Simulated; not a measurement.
# C3H4FN2 (charge +1): harmonic frequencies at the relaxed geometry

A script is to give harmonic frequencies at the relaxed geometry; the system is C3H4FN2 (charge +1). SMILES: Fc1[nH]cc[nH+]1.

All numbers are computed with the Python package of the program. Level of theory: CAM-B3LYP/def2-SVP.

## (1) The system

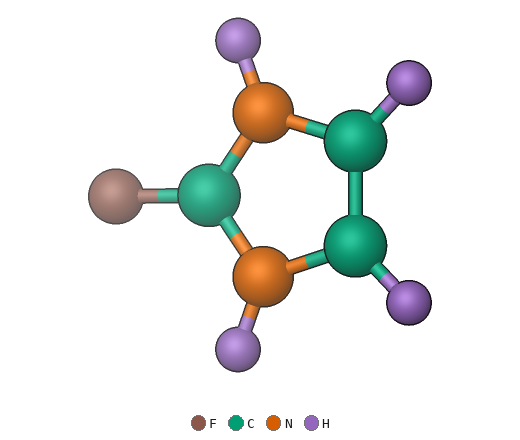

The starting structure, viewed from a chosen angle; fluorine brown, carbon teal, nitrogen orange, hydrogen purple.

The script holds or builds the structure itself.

## (2) The script

The input, c3h4fn2_freq.py:

```python
# -*- coding: utf-8 -*-
"""Vibrations and zero-point energy of C3H4FN2(+)."""

import argparse

import dft as az
from ase import Atoms
from ase.thermochemistry import IdealGasThermo
import numpy as np

parser = argparse.ArgumentParser(description="Vibrations and zero-point energy of C3H4FN2(+).")
parser.add_argument("--basis", required=True, help="Gaussian basis set")
parser.add_argument("--functional", default="cam_b3lyp", help="exchange-correlation functional")
parser.add_argument("--charge", type=int, required=True, help="electrons removed")
args = parser.parse_args()

geometry_ang = [
    ("F", (2.4166, -0.1786, -0.1678)),
    ("C", (1.0919, -0.0807, -0.0758)),
    ("N", (0.2425, -1.0965, 0.0016)),
    ("C", (-1.044, -0.6106, 0.0843)),
    ("C", (-0.9449, 0.7576, 0.0538)),
    ("N", (0.3978, 1.0492, -0.0461)),
    ("H", (0.5319, -2.0701, -0.0021)),
    ("H", (-1.8621, -1.3071, 0.154)),
    ("H", (-1.654, 1.567, 0.0901)),
    ("H", (0.8243, 1.9699, -0.092)),
]
geometry = az.Crystal.molecule()
for symbol, xyz in geometry_ang:
    geometry = geometry.atom(symbol, xyz)

calculation = (
    geometry.calculation()
    .basis(gaussian=args.basis)
    .functional(args.functional)
    .charge(args.charge)
)
symbols = [site.symbol for site in geometry.cartesian_sites]
start = np.array([site.position_ang for site in geometry.cartesian_sites], dtype=float)
r = calculation.relax(force_tolerance=0.003).run(threads=1, pin="off").report
end = np.array(r["positions_ang"])

print("final positions (A) and the move of each atom")
for symbol, xyz, old in zip(symbols, end, start):
    print(f"{symbol:2s} {xyz[0]:10.5f} {xyz[1]:10.5f} {xyz[2]:10.5f}   {np.linalg.norm(xyz - old):7.4f}")

# frequencies need a stationary point, so they are taken at the relaxed geometry
minimum = az.Crystal.molecule()
for symbol, place in zip(symbols, end):
    minimum = minimum.atom(symbol, place.tolist())
vibrating = (
    minimum.calculation()
    .basis(gaussian=args.basis)
    .functional(args.functional)
    .charge(args.charge)
    .phonons(temperatures=(100, 500, 100))
)
vib = vibrating.run(threads=1, pin="off").report["vibrations"]
sums = vib["harmonic_sums"]
modes = [m["omega_inv_cm"] for m in sums["modes_at_gamma"] if m["rigid_motion"] == "no"]
print("frequencies (1/cm):", " ".join(f"{w:.0f}" for w in modes))
print("imaginary modes:", sum(w < 0 for w in modes), " zero-point energy:", round(sums["zero_point_energy_ev"], 4), "eV")
# rigid rotor and ideal gas, symmetry number taken as one
gas = IdealGasThermo(vib_energies=[w / 8065.544 for w in modes if w > 0], geometry="linear" if len(modes) == 3 * len(symbols) - 5 else "nonlinear",
                     atoms=Atoms(symbols, positions=end), symmetrynumber=1, spin=0.0)
print(f"H(298 K) - E = {gas.get_enthalpy(298.15, verbose=False):.4f} eV")
print(f"S(298 K, 1 bar) = {96485.33 * gas.get_entropy(298.15, 1e5, verbose=False):.1f} J/(mol K) with symmetry number 1")

# all hydrogen replaced by deuterium
heavier = vibrating.phonons(masses={"H": 2.014102}).run(threads=1, pin="off").report["vibrations"]["harmonic_sums"]
print("deuterated (1/cm):", " ".join(f"{m['omega_inv_cm']:.0f}" for m in heavier["modes_at_gamma"] if m["rigid_motion"] == "no"))
print("zero-point energy falls by", round(sums["zero_point_energy_ev"] - heavier["zero_point_energy_ev"], 4), "eV")
```

## (3) Launch

On the command line:

```sh
> python c3h4fn2_freq.py --basis def2-SVP --charge 1
```

Log:

```text
final positions (A) and the move of each atom
F     2.37802   -0.17577   -0.16511    0.0388
C     1.10448   -0.08163   -0.07670    0.0127
N     0.26545   -1.10309    0.00018    0.0239
C    -1.02861   -0.60295    0.08297    0.0172
C    -0.93084    0.74781    0.05306    0.0171
N     0.42145    1.05234   -0.04786    0.0239
H     0.54402   -2.08439   -0.00266    0.0187
H    -1.89648   -1.25337    0.15542    0.0638
H    -1.69582    1.51894    0.09398    0.0638
H     0.83834    1.98223   -0.09328    0.0187
frequencies (1/cm): 310 449 632 675 693 716 745 792 922 930 1048 1093 1113 1172 1321 1354 1449 1622 1632 1764 3300 3317 3593 3601
imaginary modes: 0  zero-point energy: 2.1227 eV
H(298 K) - E = 2.2681 eV
S(298 K, 1 bar) = 291.2 J/(mol K) with symmetry number 1
deuterated (1/cm): 299 425 498 520 561 577 689 752 777 787 808 873 905 1046 1085 1264 1354 1565 1596 1738 2444 2487 2644 2656
zero-point energy falls by 0.3651 eV
```

It took 6.7 min on 1 thread of Arm Neoverse V2, shared host; peak memory 0.39 GiB.

## (4) The engine's runs

The 3 runs, in the order started:

```tsv
run	kind of run	energy from run 1 (eV)	SCF cycles in all	CPU time (s)
1	relaxation	0.0000	64	30
2	phonons	0.0000	376	180
3	phonons	0.0000	376	190
```

## (5) How the relaxation of run 1 went

Step by step:

```csv
step,energy from step 1 (eV),largest force component (eV/Å)
1,0.0000,2.4751
2,-0.0889,1.0272
3,-0.1098,0.2330
4,-0.1105,0.0702
5,-0.1106,0.0103
6,-0.1106,0.0029
```

Step 1 is the start.

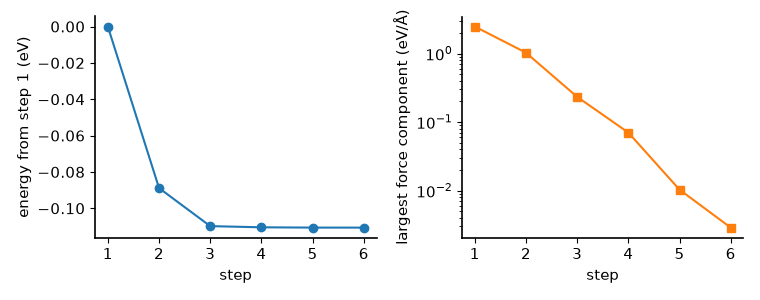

Energy and largest force along the relaxation.

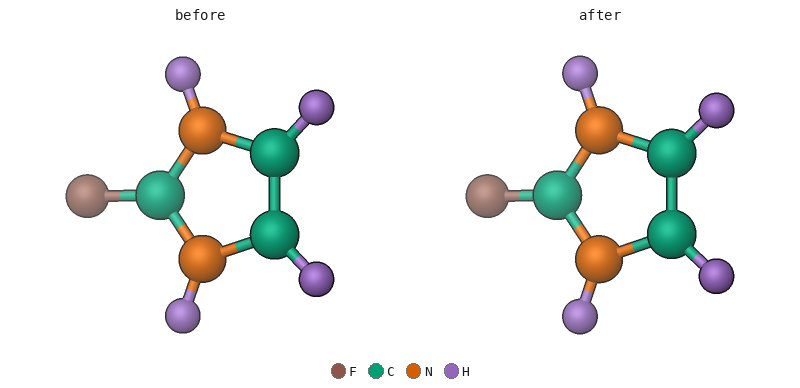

Before and after, at one scale.

Before: Bond lengths: F1–C2 1.331 Å, C2–N3 1.326 Å, N3–C4 1.378 Å, C4–C5 1.372 Å, C2–N6 1.326 Å, C5–N6 1.378 Å, N3–H7 1.016 Å, C4–H8 1.077 Å, C5–H9 1.077 Å, N6–H10 1.016 Å. Angles (14 of 15 angles, heavy atoms first): F1–C2–N3 125.8°, F1–C2–N6 125.8°, N3–C2–N6 108.4°, C2–N3–C4 109.4°, N3–C4–C5 106.4°, C4–C5–N6 106.4°, C2–N6–C5 109.4°, C2–N3–H7 123.5°, C4–N3–H7 127.2°, N3–C4–H8 119.0°, C5–C4–H8 134.5°, C4–C5–H9 134.5°, N6–C5–H9 119.0°, C2–N6–H10 123.5°.

After: Bond lengths: F1–C2 1.280 Å, C2–N3 1.324 Å, N3–C4 1.390 Å, C4–C5 1.355 Å, C2–N6 1.324 Å, C5–N6 1.390 Å, N3–H7 1.020 Å, C4–H8 1.087 Å, C5–H9 1.087 Å, N6–H10 1.020 Å. Angles (14 of 15 angles, heavy atoms first): F1–C2–N3 125.3°, F1–C2–N6 125.3°, N3–C2–N6 109.4°, C2–N3–C4 108.4°, N3–C4–C5 106.9°, C4–C5–N6 106.9°, C2–N6–C5 108.4°, C2–N3–H7 124.7°, C4–N3–H7 126.9°, N3–C4–H8 122.1°, C5–C4–H8 131.0°, C4–C5–H9 131.0°, N6–C5–H9 122.1°, C2–N6–H10 124.7°.

## (6) Vibrations

Frequencies (cm⁻¹; negative: imaginary): 310, 449, 632, 675, 693, 716, 745, 792, 922, 930, 1048, 1093, 1113, 1172, 1321, 1354, 1449, 1622, 1632, 1764, 3300, 3317, 3593, 3601.

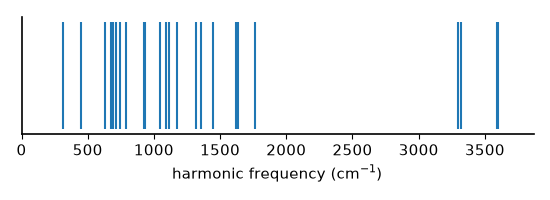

The harmonic frequencies as lines of equal height (no intensities).

## (7) Summary of results

```
         quantity      value
    runs compared          3
highest frequency  3601 cm⁻¹
  imaginary modes          0
zero-point energy   2.123 eV
```

In CPU time, run 3 cost about 6.3 times as much as run 1. Run 1: The relaxation took 5 moves; the largest shift is 0.064 Å. All frequencies are real, so the geometry is a minimum. The values are harmonic; measured fundamentals also hold anharmonic shifts, mostly downward for stretches. The frequencies are harmonic and unscaled, in a modest basis. The entropy takes a symmetry number of 1; a symmetric molecule's is lower by R ln(sigma).
